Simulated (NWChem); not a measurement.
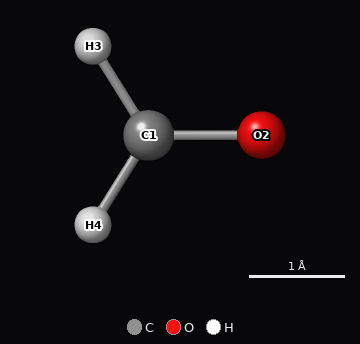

Fig. 1: The structure (ball-and-stick view, seen on its broad side; atoms are numbered from 1 in the order of the input).

**CH$_{2}$O: single-point calculation**

CH$_{2}$O, computed with B97-D/pcseg-1, RKS, dispersion own D2 (NWChem 7.3.0).

**The input**
```
start m1
memory stack 880 mb heap 220 mb global 1100 mb
geometry units au noautosym nocenter noautoz
  C  -7.73347740 -2.06412895 -5.86261074
  O  -9.05932814 -1.44885302 -4.14033325
  H  -8.12538770 -3.77172327 -7.01154533
  H  -6.03716474 -0.96166273 -6.40781562
  bqF      1.279156     2.240119     0.323672
  bqC      0.264562    -0.098228     0.160400
  bqBr    -2.938335     0.004195    -1.600447
  bqH      1.507435    -1.320692    -0.929972
  bqH     -0.112817    -0.825395     2.046347
end
basis spherical bse
  C library pcseg-1
  O library pcseg-1
  H library pcseg-1
  bqF library F pcseg-1
  bqC library C pcseg-1
  bqBr library Br pcseg-1
  bqH library H pcseg-1
end
dft
  xc becke97-d
  grid fine
  convergence energy 1e-08
  iterations 100
  mulliken
  print low
end
task dft energy
```

Hardware: 1 thread of Intel Xeon (Sapphire Rapids), 16 GiB of memory available, shared host.

Launched with:
```bash
nwchem m1.nw > m1.out
```

**Log**
```
Northwest Computational Chemistry Package (NWChem) 7.3.0
             --------------------------------------------------------

           Job information
           ---------------

    nwchem branch   = 7.3.0
    use scalapack   = T
    input           = m1.nw
    prefix          = m1.
    data base       = ./m1.db
    status          = startup
    nproc           =        1

           Memory information
           ------------------

    heap     =     28835834 doubles =      220.0 Mbytes
    stack    =    115343359 doubles =      880.0 Mbytes
    global   =    144179200 doubles =     1100.0 Mbytes (distinct from heap & stack)
    total    =    288358393 doubles =     2200.0 Mbytes
    verify   = yes
    hardfail = no

           Directory information
           ---------------------

  0 permanent = .
  0 scratch   = .

                                NWChem Input Module
                                -------------------

                             Geometry "geometry" -> ""
                             -------------------------

 Output coordinates in a.u. (scale by  1.000000000 to convert to a.u.)

  No.       Tag          Charge          X              Y              Z
 ---- ---------------- ---------- -------------- -------------- --------------
    1 C                    6.0000    -7.73347740    -2.06412895    -5.86261074
    2 O                    8.0000    -9.05932814    -1.44885302    -4.14033325
    3 H                    1.0000    -8.12538770    -3.77172327    -7.01154533
    4 H                    1.0000    -6.03716474    -0.96166273    -6.40781562
    5 bqF                  0.0000     1.27915600     2.24011900     0.32367200
    6 bqC                  0.0000     0.26456200    -0.09822800     0.16040000
    7 bqBr                 0.0000    -2.93833500     0.00419500    -1.60044700
    8 bqH                  0.0000     1.50743500    -1.32069200    -0.92997200
    9 bqH                  0.0000    -0.11281700    -0.82539500     2.04634700

      Atomic Mass
      -----------

      C                 12.000000
      O                 15.994910
      H                  1.007825

 Effective nuclear repulsion energy (a.u.)      31.4580933222

            Nuclear Dipole moment (a.u.)
            ----------------------------
        X                 Y               Z
 ---------------- ---------------- ----------------
  -133.0380419600   -28.7089838600   -81.7176913900

            XYZ format geometry
            -------------------
     9
 geometry
 C                    -4.09238030    -1.09229008    -3.10236022
 O                    -4.79399034    -0.76670006    -2.19097016
 H                    -4.29977031    -1.99591014    -3.71035027
 H                    -3.19473023    -0.50889004    -3.39087024
 bqF                   0.67690025     1.18542001     0.17127986
 bqC                   0.14000019    -0.05198002     0.08488003
 bqBr                 -1.55490003     0.00221990    -0.84692014
 bqH                   0.79770031    -0.69888016    -0.49212002
 bqH                  -0.05970019    -0.43678026     1.08288028

 ==============================================================================
                                internuclear distances
 ------------------------------------------------------------------------------
       center one      |      center two      | atomic units |       a.u.
 ------------------------------------------------------------------------------
    2 O                |   1 C                |     2.25891  |     2.25891
    3 H                |   1 C                |     2.09512  |     2.09512
    4 H                |   1 C                |     2.09527  |     2.09527
    6 bqC              |   5 bqF              |     2.55420  |     2.55420
    7 bqBr             |   5 bqF              |     5.14673  |     5.14673
    7 bqBr             |   6 bqC              |     3.65645  |     3.65645
    8 bqH              |   5 bqF              |     3.78195  |     3.78195
    8 bqH              |   6 bqC              |     2.05623  |     2.05623
    8 bqH              |   7 bqBr             |     4.68719  |     4.68719
    9 bqH              |   5 bqF              |     3.78187  |     3.78187
    9 bqH              |   6 bqC              |     2.05621  |     2.05621
    9 bqH              |   7 bqBr             |     4.68731  |     4.68731
    9 bqH              |   8 bqH              |     3.42476  |     3.42476
 ------------------------------------------------------------------------------
                         number of included internuclear distances:         13
 ==============================================================================

 ==============================================================================
                                 internuclear angles
 ------------------------------------------------------------------------------
        center 1       |       center 2       |       center 3       |  degrees
 ------------------------------------------------------------------------------
    2 O                |   1 C                |   3 H                |   122.03
    2 O                |   1 C                |   4 H                |   122.02
    3 H                |   1 C                |   4 H                |   115.95
    5 bqF              |   6 bqC              |   7 bqBr             |   110.68
    5 bqF              |   6 bqC              |   8 bqH              |   109.76
    5 bqF              |   6 bqC              |   9 bqH              |   109.76
    5 bqF              |   8 bqH              |   7 bqBr             |    73.98
    5 bqF              |   9 bqH              |   7 bqBr             |    73.98
    5 bqF              |   9 bqH              |   8 bqH              |    63.08
    5 bqF              |   6 bqC              |   7 bqBr             |   110.68
    5 bqF              |   6 bqC              |   8 bqH              |   109.76
    5 bqF              |   6 bqC              |   9 bqH              |   109.76
    7 bqBr             |   6 bqC              |   8 bqH              |   106.90
    7 bqBr             |   6 bqC              |   9 bqH              |   106.91
    8 bqH              |   6 bqC              |   9 bqH              |   112.77
    7 bqBr             |   6 bqC              |   5 bqF              |   110.68
    7 bqBr             |   8 bqH              |   5 bqF              |    73.98
    7 bqBr             |   9 bqH              |   5 bqF              |    73.98
    7 bqBr             |   6 bqC              |   8 bqH              |   106.90
    7 bqBr             |   6 bqC              |   9 bqH              |   106.91
    7 bqBr             |   8 bqH              |   9 bqH              |    68.57
    8 bqH              |   6 bqC              |   5 bqF              |   109.76
    5 bqF              |   8 bqH              |   7 bqBr             |    73.98
    8 bqH              |   9 bqH              |   5 bqF              |    63.08
    8 bqH              |   6 bqC              |   7 bqBr             |   106.90
    8 bqH              |   6 bqC              |   9 bqH              |   112.77
    7 bqBr             |   8 bqH              |   9 bqH              |    68.57
    9 bqH              |   6 bqC              |   5 bqF              |   109.76
    5 bqF              |   9 bqH              |   7 bqBr             |    73.98
    5 bqF              |   9 bqH              |   8 bqH              |    63.08
    9 bqH              |   6 bqC              |   7 bqBr             |   106.91
    9 bqH              |   6 bqC              |   8 bqH              |   112.77
    9 bqH              |   8 bqH              |   7 bqBr             |    68.57
 ------------------------------------------------------------------------------
                            number of included internuclear angles:         33
 ==============================================================================

                      Basis "ao basis" -> "" (spherical)
                      -----
  [basis functions not shown]

 Summary of "ao basis" -> "" (spherical)
 ------------------------------------------------------------------------------
       Tag                 Description            Shells   Functions and Types
 ---------------- ------------------------------  ------  ---------------------
 C                          pcseg-1                  6       14   3s2p1d
 O                          pcseg-1                  6       14   3s2p1d
 H                          pcseg-1                  3        5   2s1p
 bqF                        pcseg-1                  6       14   3s2p1d
 bqC                        pcseg-1                  6       14   3s2p1d
 bqBr                       pcseg-1                 11       27   5s4p2d
 bqH                        pcseg-1                  3        5   2s1p

                                 NWChem DFT Module
                                 -----------------

  Caching 1-el integrals
   Time after variat. SCF:      0.2

     ---------------------------------------------
      Total Density - Mulliken Population Analysis
     ---------------------------------------------

    Atom       Charge   Shell Charges
 -----------   ------   -------------------------------------------------------
    1 C    6     5.44   2.00  0.77  0.48  1.58  0.53  0.08
    2 O    8     8.75   2.00  0.95  0.88  3.13  1.77  0.02
    3 H    1     0.90   0.72  0.17  0.02
    4 H    1     0.90   0.72  0.17  0.02
    5 X    0     0.00  -0.00 -0.00  0.00 -0.00  0.00 -0.00
    6 X    0    -0.00  -0.00  0.00 -0.00  0.00 -0.00 -0.00
    7 X    0     0.00   0.00  0.00 -0.00 -0.00  0.00 -0.00 -0.00  0.00  0.00 -0.00  0.00
    8 X    0     0.00   0.00  0.00 -0.00
    9 X    0    -0.00  -0.00 -0.00 -0.00
   Time prior to 1st pass:      0.2

           Memory utilization after 1st SCF pass:
           Heap Space remaining (MW):        0.00                 835
          Stack Space remaining (MW):      115.34           115342580

   convergence    iter        energy       DeltaE   RMS-Dens  Diis-err    time
 ---------------- ----- ----------------- --------- --------- ---------  ------
 d= 0,ls=0.0,diis     1   -114.3283871671 -1.46D+02  1.76D-02  6.73D-01     1.8
 d= 0,ls=0.0,diis     2   -113.8204915199  5.08D-01  1.31D-02  5.46D+00     3.3
 d= 0,ls=0.0,diis     3   -114.4124680574 -5.92D-01  1.23D-03  1.52D-02     4.7
 d= 0,ls=0.0,diis     4   -114.4134493785 -9.81D-04  6.34D-04  5.90D-03     6.2
 d= 0,ls=0.0,diis     5   -114.4141649574 -7.16D-04  1.07D-04  1.11D-04     8.0
  Resetting Diis
 d= 0,ls=0.0,diis     6   -114.4141808668 -1.59D-05  4.00D-06  2.61D-07     9.7
 d= 0,ls=0.0,diis     7   -114.4141808964 -2.95D-08  1.13D-06  4.39D-09    11.4
 d= 0,ls=0.0,diis     8   -114.4141808955  9.06D-10  7.42D-07  1.40D-08    13.2

         Total DFT energy =     -114.414180895476
      One electron energy =     -217.795228621426
           Coulomb energy =       86.571327899310
    Exchange-Corr. energy =      -14.647766529509
 Nuclear repulsion energy =       31.458093322224

    Dispersion correction =       -0.000606966075

 Numeric. integr. density =       15.999999679546

     Total iterative time =     13.0s

     ---------------------------------------------
      Total Density - Mulliken Population Analysis
     ---------------------------------------------

    Atom       Charge   Shell Charges
 -----------   ------   -------------------------------------------------------
    1 C    6     5.83   1.99  0.78  0.43  2.01  0.54  0.08
    2 O    8     8.30   2.00  0.93  0.89  2.91  1.55  0.02
    3 H    1     0.94   0.79  0.13  0.02
    4 H    1     0.94   0.79  0.13  0.02
    5 X    0     0.00  -0.00 -0.00  0.00 -0.00  0.00 -0.00
    6 X    0    -0.00  -0.00  0.00 -0.00 -0.00 -0.00 -0.00
    7 X    0     0.00  -0.00 -0.00  0.00 -0.00  0.00 -0.00 -0.00 -0.00  0.00 -0.00  0.00
    8 X    0     0.00   0.00  0.00 -0.00
    9 X    0     0.00  -0.00  0.00 -0.00

     -------------------------------------------
      Total Density - Lowdin Population Analysis
     -------------------------------------------

    Atom       Charge   Shell Charges
 -----------   ------   -------------------------------------------------------
    1 C    6     5.88   1.98  0.58  0.40  1.82  0.92  0.19
    2 O    8     8.14   1.99  0.86  0.72  2.78  1.76  0.04
    3 H    1     0.98   0.69  0.25  0.05
    4 H    1     0.98   0.68  0.25  0.05
    5 X    0     0.00   0.00  0.00  0.00  0.00  0.00  0.00
    6 X    0     0.00   0.00  0.00  0.00  0.00  0.00  0.00
    7 X    0     0.00   0.00  0.00  0.00  0.00  0.00  0.00  0.00  0.00  0.00  0.00  0.00
    8 X    0     0.00   0.00  0.00  0.00
    9 X    0     0.00   0.00  0.00  0.00

 Task  times  cpu:       13.1s     wall:       13.1s
 Total times  cpu:       13.2s     wall:       13.2s
```

**Key numbers**

| quantity | value |
| --- | --- |
| outcome | converged |
| total energy | −114.414181 hartree |
| dispersion energy | −0.000607 hartree |
| wall time | 14 s |
| peak memory | 0.12 GiB |
